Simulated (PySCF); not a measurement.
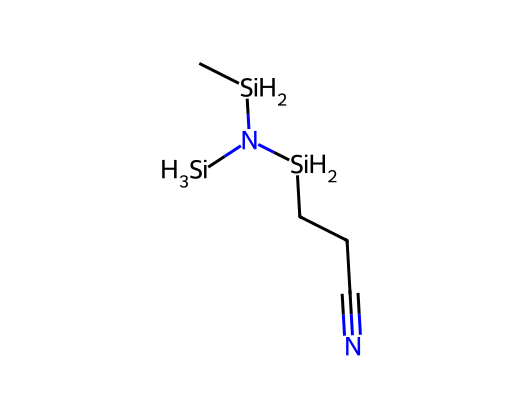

The computed structure is the end point of a GFN2-xTB optimisation. No frequency run is at hand to confirm it as a minimum. Method: PBE0/pcSseg-1, gas phase (PySCF 2.14.0).

What does the calculation give?

The species is C4H14N2Si3 (`C[SiH2]N([SiH3])[SiH2]CCC#N`).
- dipole moment: 4.27 D
- HOMO energy (Kohn–Sham orbital): −7.67 eV
- LUMO energy (Kohn–Sham orbital): −0.12 eV
- HOMO–LUMO gap: 7.55 eV

The geometry is semi-empirical. Around Si such bond lengths and angles can be off by a tenth of an ångström or more and by several degrees, and values that hang on the shape move with them.

A run of the PBE0/pcSseg-1 NMR shielding calculation behind this (23 atoms in its input) took 1.9 min on one thread of Intel Xeon, with a peak memory of 1.1 GiB. The host was shared, so the time is rough.
